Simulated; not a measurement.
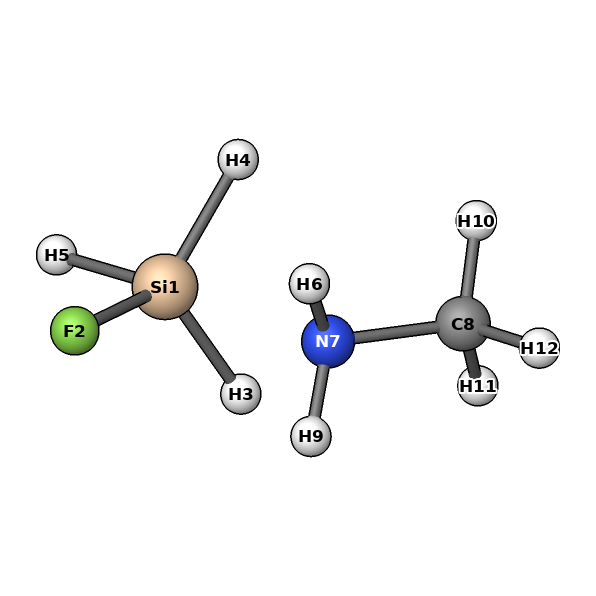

The questions are on Mulliken charges. Computed geometry: PBE0-D4/def2-TZVP optimisation. Properties computed with RKS PBE0-D4/def2-TZVP.

List the Mulliken charges.

| atom | value (e) |
| --- | --- |
| Si1 | 0.42 |
| F2 | −0.34 |
| H3 | −0.07 |
| H4 | −0.07 |
| H5 | −0.09 |
| H6 | 0.25 |
| N7 | −0.46 |
| C8 | −0.29 |
| H9 | 0.25 |
| H10 | 0.14 |
| H11 | 0.14 |
| H12 | 0.13 |

Mulliken values depend strongly on the basis set and can even reverse the polarity of a bond.

Run time: the PBE0-D4/def2-TZVP vibrational analysis behind this (12 atoms in its input) took 1.7 min (wall time) on 4 threads of Arm Neoverse V2. The host was shared, so the time is rough. The program was a development build.
